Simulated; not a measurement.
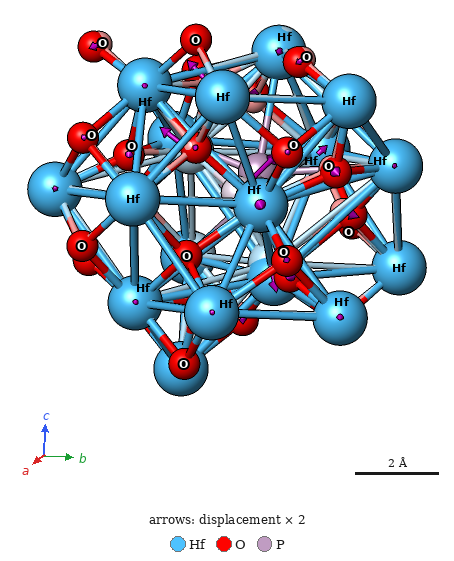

A relaxation of a defect cell of composition Hf₃₂O₆₂P₂. The starting structure is drawn faded, the final one solid; purple arrows show the displacements, magnified 2 times.

The picture is a ball-and-stick view of the atoms within 5.0 Å of the atom that moves most (axes of the cell of the calculation (origin shifted)), seen slightly off an axis.

These are results of an electronic-structure code, DFT, PBEsol, PAW, plane waves, not measurements. Settings: plane-wave cutoff 420 eV; k-point mesh 1 × 1 × 1; mesh shifted by (0.25, 0.25, 0.25); collinear spin; atoms relaxed in a fixed cell; force threshold 0.03 eV/Å; at most 80 steps.

**What happened in the run?**

After 8 geometry steps the energy has fallen by 11.485 eV per cell of the calculation. The largest force component goes from 13 to 0.016 eV/Å. The largest move is that of a P atom, 0.77 Å along [−3 2 2]. By element the largest moves are P 0.77 Å, Hf 0.49 Å, O 0.40 Å. The cell stays as it was. Near-neighbour distances that change, for instance: Hf–Hf 3.391 → 4.214 Å, Hf–P 3.701 → 2.992 Å, Hf–P 3.506 → 2.939 Å, Hf–P 2.023 → 2.577 Å. Among the angles between lasting bonds that change: Hf–P–Hf 145.7° → 122.8°, Hf–P–Hf 104.4° → 82.7°, Hf–P–Hf 101.9° → 118.8°. The program noted that the starting moments weren't kept. The run took 27 s on 1 × NVIDIA GB300 Max-Q with 8 threads of Arm Neoverse-V2, peak memory 2.5 GiB.
